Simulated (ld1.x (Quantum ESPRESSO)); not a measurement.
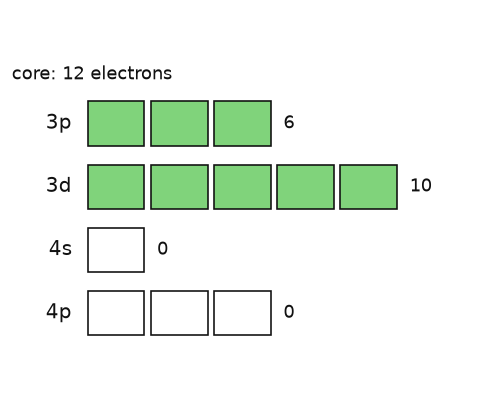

The valence shells of the reference configuration: a box for each of the 2l + 1 orbitals, shaded by the share of the shell that is filled, with the electron count at the right.

**Pseudopotential generation for Cu (part 1 of 2)**

System: copper (Cu, Z = 29), core [Ne] 3s2, reference valence 3p6 3d10 4s0 4p0 (an ion of charge +1), valence charge 17.
Method: PAW potential, PBE, scalar-relativistic, made with ld1.x (Quantum ESPRESSO) 7.5.

The input:
```
 &input
   title='Cu', zed=29., rel=1, dft='PBE', iswitch=3,
   config='[Ar] 3d10 4s0 4p0',
   nld=3, rlderiv=1.95, eminld=-8.0, emaxld=5.0, deld=0.04
 /
 &inputp
   pseudotype=3, lpaw=.true., tm=.true., lloc=-2, rcloc=1.20,
   nlcc=.false.,
   which_augfun='GAUSS', rmatch_augfun=0.85,
   file_pseudopw='Cu.UPF', file_wfcaegen='ae.wfc', file_wfcncgen='nc.wfc', file_beta='beta', file_chi='chi', file_wfcusgen='us.wfc'
 /
6
4S  1  0   0.00   0.00  1.60  1.80  0.0
4S  1  0   0.00  -0.50  1.60  1.80  0.0
3P  2  1   6.00   0.00  1.05  1.20  0.0
4P  3  1   0.00   0.00  1.05  1.20  0.0
3D  3  2  10.00   0.00  0.95  1.20  0.0
3D  3  2   0.00   0.50  0.95  1.20  0.0
 &test
   configts(1)='3p6 3d10 4s0 4p0'
 /
```

Input of the test run:
```
 &input
   title='Cu', zed=29., rel=1, dft='PBE', iswitch=2,
   config='[Ar] 3d10 4s0 4p0'
 /
 &test
   file_pseudo='Cu.UPF', nconf=8,
   configts(1)='3p6 3d10 4s0 4p0',
   configts(2)='3p6 3d10 4s1 4p0',
   configts(3)='3p6 3d9 4s0 4p0',
   configts(4)='3p6 3d8 4s0 4p0',
   configts(5)='3p6 3d10 4s0 4p1',
   configts(6)='3p6 3d7 4s0 4p0',
   configts(7)='3p6 3d9 4s1 4p0',
   configts(8)='3p6 3d9 4s1 4p1'
 /
```

Hardware: 1 CPU thread, shared host.

Command:
```bash
ld1.x < Cu.in > Cu.out
```

Log:
```
     Program LD1 v.7.5
     --------------------------- All-electron run ----------------------------

     Cu
     scalar relativistic calculation

     atomic number is 29.00
     dft =PBE   lsd =0 sic =0 latt =0  beta=0.20 tr2=1.0E-14
     Exchange-correlation= PBE
                           (   1   4   3   4   0   0   0)
     mesh =1199 r(mesh) = 100.25372 a.u. xmin = -7.00 dx = 0.01250
     1 Ry =  13.60569312 eV, c = 137.03599908

     n l     nl                  e(Ry)          e(Ha)          e(eV)
     1 0     1S 1( 2.00)      -651.1838      -325.5919     -8859.8063
     2 0     2S 1( 2.00)       -78.7058       -39.3529     -1070.8472
     2 1     2P 1( 6.00)       -68.0136       -34.0068      -925.3720
     3 0     3S 1( 2.00)        -9.0640        -4.5320      -123.3220
     3 1     3P 1( 6.00)        -5.9383        -2.9691       -80.7940
     3 2     3D 1(10.00)        -1.0039        -0.5019       -13.6584
     4 0     4S 1( 0.00)        -0.8741        -0.4370       -11.8926
     4 1     4P 1( 0.00)        -0.4814        -0.2407        -6.5500

     final scf error:  3.3E-15 reached in  29 iterations

     Etot =   -3309.102669 Ry,   -1654.551334 Ha,  -45022.635421 eV

     Ekin =    3358.342954 Ry,    1679.171477 Ha,   45692.583628 eV
     Encl =   -7950.462563 Ry,   -3975.231281 Ha, -108171.553814 eV
     Eh   =    1417.782233 Ry,     708.891117 Ha,   19289.909984 eV
     Exc  =    -134.765293 Ry,     -67.382646 Ha,   -1833.575218 eV

     normalization and overlap integrals

     s(1S/1S) =  1.000000  <r> =   0.0521  <r2> =    0.0037  r(max) =   0.0341
     s(2S/2S) =  1.000000  <r> =   0.2352  <r2> =    0.0653  r(max) =   0.1960
     s(2P/2P) =  1.000000  <r> =   0.2064  <r2> =    0.0523  r(max) =   0.1585
     s(3S/3S) =  1.000000  <r> =   0.7127  <r2> =    0.5876  r(max) =   0.6112
     s(3P/3P) =  1.000000  <r> =   0.7505  <r2> =    0.6670  r(max) =   0.6189
     s(3D/3D) =  1.000000  <r> =   1.0148  <r2> =    1.4229  r(max) =   0.6036
     s(4S/4S) =  1.000000  <r> =   2.5964  <r2> =    7.7782  r(max) =   2.1334
     s(4P/4P) =  1.000000  <r> =   3.4484  <r2> =   13.8362  r(max) =   2.8087

     ------------------------ End of All-electron run ------------------------

     --------------------- Generating PAW atomic setup --------------------

      Generating local potential from pseudized AE potential:
      Matching radius rcloc =   1.2000
      Enforcing V''(0)=0 (lloc=-2)

      Local pseudo, rcloc= 1.200 Estimated cut-off energy=    22.28 Ry

      Computing core charge for PAW:

       r > 0.33 : true rho core
       r < 0.33 : rho core = a sin(br)/r    a=  73.24  b=   7.89

      Integrated core pseudo-charge :   6.08
      Wfc-us  4S rcutus= 1.791  Estimated cut-off energy=    13.05 Ry
      Wfc-us  4S rcutus= 1.791  Estimated cut-off energy=    13.49 Ry
      Wfc-us  3P rcutus= 1.200  Estimated cut-off energy=    58.09 Ry
      Wfc-us  4P rcutus= 1.200  Estimated cut-off energy=   107.51 Ry
      Wfc-us  3D rcutus= 1.200  Estimated cut-off energy=    79.87 Ry
      Wfc-us  3D rcutus= 1.200  Estimated cut-off energy=    95.50 Ry

     Required augmentation: GAUSS   radius:    0.850000
     Message from routine us2paw:
     GAUSS augmentation functions are ususally harder than BESSEL; use BESSEL instead unless you have discontinuity in local potential

     Estimated PAW energy = -397.386667 Ryd

     The PAW screened D coefficients
     0.48266     0.55234     0.00000     0.00000     0.00000     0.00000
     0.55234     0.63188     0.00000     0.00000     0.00000     0.00000
     0.00000     0.00000    -5.92364    -1.11559     0.00000     0.00000
     0.00000     0.00000    -1.11559    -0.58633     0.00000     0.00000
     0.00000     0.00000     0.00000     0.00000    -3.16645    -1.88315
     0.00000     0.00000     0.00000     0.00000    -1.88315    -1.10408

     The PAW descreened D coefficients (US)
     0.02562     0.01374     0.00000     0.00000     0.00000     0.00000
     0.01374    -0.00122     0.00000     0.00000     0.00000     0.00000
     0.00000     0.00000    -1.58949    -1.51350     0.00000     0.00000
     0.00000     0.00000    -1.51350    -0.97981     0.00000     0.00000
     0.00000     0.00000     0.00000     0.00000     1.83809     1.45790
     0.00000     0.00000     0.00000     0.00000     1.45790     1.13080

     ------------------- End of pseudopotential generation -------------------

     --------------------------- All-electron run ----------------------------

     Cu
     scalar relativistic calculation

     atomic number is 29.00
     dft = SLA  PW   PBX  PBC   lsd =0 sic =0 latt =0  beta=0.20 tr2=1.0E-14
     Exchange-correlation=  SLA  PW   PBX  PBC
                           (   1   4   3   4   0   0   0)
     mesh =1199 r(mesh) = 100.25372 a.u. xmin = -7.00 dx = 0.01250
     1 Ry =  13.60569312 eV, c = 137.03599908

     n l     nl                  e(Ry)          e(Ha)          e(eV)
     1 0     1S 1( 2.00)      -651.1838      -325.5919     -8859.8063
     2 0     2S 1( 2.00)       -78.7058       -39.3529     -1070.8472
     2 1     2P 1( 6.00)       -68.0136       -34.0068      -925.3720
     3 0     3S 1( 2.00)        -9.0640        -4.5320      -123.3220
     3 1     3P 1( 6.00)        -5.9383        -2.9691       -80.7940
     3 2     3D 1(10.00)        -1.0039        -0.5019       -13.6584
     4 0     4S 1( 0.00)        -0.8741        -0.4370       -11.8926
     4 1     4P 1( 0.00)        -0.4814        -0.2407        -6.5500

     final scf error:  3.3E-15 reached in  29 iterations

     Etot =   -3309.102669 Ry,   -1654.551334 Ha,  -45022.635421 eV

     Ekin =    3358.342954 Ry,    1679.171477 Ha,   45692.583628 eV
     Encl =   -7950.462563 Ry,   -3975.231281 Ha, -108171.553814 eV
     Eh   =    1417.782233 Ry,     708.891117 Ha,   19289.909984 eV
     Exc  =    -134.765293 Ry,     -67.382646 Ha,   -1833.575218 eV

     normalization and overlap integrals

     s(1S/1S) =  1.000000  <r> =   0.0521  <r2> =    0.0037  r(max) =   0.0341
     s(2S/2S) =  1.000000  <r> =   0.2352  <r2> =    0.0653  r(max) =   0.1960
     s(2P/2P) =  1.000000  <r> =   0.2064  <r2> =    0.0523  r(max) =   0.1585
     s(3S/3S) =  1.000000  <r> =   0.7127  <r2> =    0.5876  r(max) =   0.6112
     s(3P/3P) =  1.000000  <r> =   0.7505  <r2> =    0.6670  r(max) =   0.6189
     s(3D/3D) =  1.000000  <r> =   1.0148  <r2> =    1.4229  r(max) =   0.6036
     s(4S/4S) =  1.000000  <r> =   2.5964  <r2> =    7.7782  r(max) =   2.1334
     s(4P/4P) =  1.000000  <r> =   3.4484  <r2> =   13.8362  r(max) =   2.8087

     ------------------------ End of All-electron run ------------------------

     Computing logarithmic derivative in   1.94250
     Computing logarithmic derivative in   1.94250
     Computing the partial wave expansion
     R is outside the sphere for l=    0 j= 0.00
     R is outside the sphere for l=    0 j= 0.00
     R is outside the sphere for l=    1 j= 0.00
     R is outside the sphere for l=    1 j= 0.00
     R is outside the sphere for l=    2 j= 0.00
     R is outside the sphere for l=    2 j= 0.00

     ---------------------- Testing the pseudopotential ----------------------

     Cu
     scalar relativistic calculation

     atomic number is 29.00   valence charge is 17.00
     dft = SLA  PW   PBX  PBC   lsd =0 sic =0 latt =0  beta=0.20 tr2=1.0E-14
     mesh =1199 r(mesh) = 100.25372 xmin = -7.00 dx = 0.01250

     n l     nl             e AE (Ry)        e PS (Ry)    De AE-PS (Ry)
     2 1     3P   1( 6.00)       -5.93825       -5.93828        0.00003
     3 2     3D   1(10.00)       -1.00387       -1.00390        0.00003
     1 0     4S   1( 0.00)       -0.87409       -0.87410        0.00001
     3 1     4P   1( 0.00)       -0.48142       -0.48142        0.00000

     eps = 2.8E-16  iter =  6

     Etot =   -3309.102669 Ry,   -1654.551334 Ha,  -45022.635421 eV
     Etotps =  -397.386732 Ry,    -198.693366 Ha,   -5406.721927 eV

     Ekin =     368.645989 Ry,     184.322995 Ha,    5015.684202 eV
     Encl =    -895.055091 Ry,    -447.527545 Ha,  -12177.844890 eV
     Ehrt =     263.787314 Ry,     131.893657 Ha,    3589.009246 eV
     Ecxc =    -134.764945 Ry,     -67.382472 Ha,   -1833.570485 eV

     ---------------------- End of pseudopotential test ----------------------
```

Output of the test run (extracts):
```
     ---------------------- Testing the pseudopotential ----------------------

     Cu
     scalar relativistic calculation

     atomic number is 29.00   valence charge is 17.00
     dft =SLA  PW   PBX  PBC   lsd =0 sic =0 latt =0  beta=0.20 tr2=1.0E-14
     mesh =1199 r(mesh) = 100.25372 xmin = -7.00 dx = 0.01250

     n l     nl             e AE (Ry)        e PS (Ry)    De AE-PS (Ry)
     2 1     3P   1( 6.00)       -5.93825       -5.93828        0.00003
     3 2     3D   1(10.00)       -1.00387       -1.00390        0.00003
     1 0     4S   1( 0.00)       -0.87409       -0.87410        0.00001
     3 1     4P   1( 0.00)       -0.48142       -0.48142        0.00000

     eps = 2.7E-16  iter =  6

     Etot =   -3309.102669 Ry,   -1654.551334 Ha,  -45022.635421 eV
     Etotps =  -397.386732 Ry,    -198.693366 Ha,   -5406.721927 eV

     Ekin =     368.645989 Ry,     184.322995 Ha,    5015.684202 eV
     Encl =    -895.055091 Ry,    -447.527545 Ha,  -12177.844890 eV
     Ehrt =     263.787314 Ry,     131.893657 Ha,    3589.009246 eV
     Ecxc =    -134.764945 Ry,     -67.382472 Ha,   -1833.570485 eV

     ---------------------- End of pseudopotential test ----------------------

     ---------------------- Testing the pseudopotential ----------------------

     Cu
     scalar relativistic calculation

     atomic number is 29.00   valence charge is 17.00
     dft =SLA  PW   PBX  PBC   lsd =0 sic =0 latt =0  beta=0.20 tr2=1.0E-14
     mesh =1199 r(mesh) = 100.25372 xmin = -7.00 dx = 0.01250

     n l     nl             e AE (Ry)        e PS (Ry)    De AE-PS (Ry)
     2 1     3P   1( 6.00)       -5.30241       -0.36722       -4.93520  !
     3 2     3D   1(10.00)       -0.37027       -0.00117       -0.36910  !
     1 0     4S   1( 1.00)       -0.33878       -0.00239       -0.33639  !
     3 1     4P   1( 0.00)       -0.05121       -0.05121        0.00000

     eps = 4.0E-15  iter = 39

     Etot =   -3309.701531 Ry,   -1654.850765 Ha,  -45030.783357 eV
     Etotps =   -97.329069 Ry,     -48.664535 Ha,   -1324.229447 eV
     dEtot_ae =      -0.598862 Ry
     dEtot_ps =     300.057663 Ry,   Delta E=    -300.656525 Ry

     Ekin =      -2.217385 Ry,      -1.108692 Ha,     -30.169056 eV
     Encl =       0.000000 Ry,       0.000000 Ha,       0.000000 eV
     Ehrt =       0.000000 Ry,       0.000000 Ha,       0.000000 eV
     Ecxc =     -95.111684 Ry,     -47.555842 Ha,   -1294.060392 eV

     ---------------------- End of pseudopotential test ----------------------

     ---------------------- Testing the pseudopotential ----------------------

     Cu
     scalar relativistic calculation

     atomic number is 29.00   valence charge is 17.00
     dft =SLA  PW   PBX  PBC   lsd =0 sic =0 latt =0  beta=0.20 tr2=1.0E-14
     mesh =1199 r(mesh) = 100.25372 xmin = -7.00 dx = 0.01250

     n l     nl             e AE (Ry)        e PS (Ry)    De AE-PS (Ry)
     2 1     3P   1( 6.00)       -7.17487       -7.17802        0.00315
     3 2     3D   1( 9.00)       -2.17762       -2.18022        0.00260
     1 0     4S   1( 0.00)       -1.64243       -1.64234       -0.00009
     3 1     4P   1( 0.00)       -1.12816       -1.12827        0.00011

     eps = 1.2E-15  iter =  9

     Etot =   -3307.534761 Ry,   -1653.767381 Ha,  -45001.302955 eV
     Etotps =  -395.817777 Ry,    -197.908889 Ha,   -5385.375211 eV
     dEtot_ae =       1.567907 Ry
     dEtot_ps =       1.568955 Ry,   Delta E=      -0.001047 Ry

     Ekin =     366.879672 Ry,     183.439836 Ha,    4991.652233 eV
     Encl =    -873.854991 Ry,    -436.927496 Ha,  -11889.402845 eV
     Ehrt =     244.894076 Ry,     122.447038 Ha,    3331.953650 eV
     Ecxc =    -133.736535 Ry,     -66.868267 Ha,   -1819.578249 eV

     ---------------------- End of pseudopotential test ----------------------

     ---------------------- Testing the pseudopotential ----------------------

     Cu
     scalar relativistic calculation

     atomic number is 29.00   valence charge is 17.00
     dft =SLA  PW   PBX  PBC   lsd =0 sic =0 latt =0  beta=0.20 tr2=1.0E-14
     mesh =1199 r(mesh) = 100.25372 xmin = -7.00 dx = 0.01250

     n l     nl             e AE (Ry)        e PS (Ry)    De AE-PS (Ry)
     2 1     3P   1( 6.00)       -8.65850       -8.65850        0.00000
     3 2     3D   1( 8.00)       -3.59499       -0.09252       -3.50246  !
     1 0     4S   1( 0.00)       -2.53770       -2.53770        0.00000
     3 1     4P   1( 0.00)       -1.91536       -1.91536        0.00000

     eps = 6.3E-16  iter = 25

     Etot =   -3304.666857 Ry,   -1652.333428 Ha,  -44962.283127 eV
     Etotps =  -147.802872 Ry,     -73.901436 Ha,   -2010.960515 eV
     dEtot_ae =       4.435812 Ry
     dEtot_ps =     249.583860 Ry,   Delta E=    -245.148049 Ry

     Ekin =     -52.691187 Ry,     -26.345594 Ha,    -716.900123 eV
     Encl =       0.000000 Ry,       0.000000 Ha,       0.000000 eV
     Ehrt =       0.000000 Ry,       0.000000 Ha,       0.000000 eV
     Ecxc =     -95.111684 Ry,     -47.555842 Ha,   -1294.060392 eV

     ---------------------- End of pseudopotential test ----------------------
```

(Continued in part 2.) Outcome of the run: generated, with a ghost state.

The run behind this took 3.4 s (wall time) on one thread (processor not recorded).
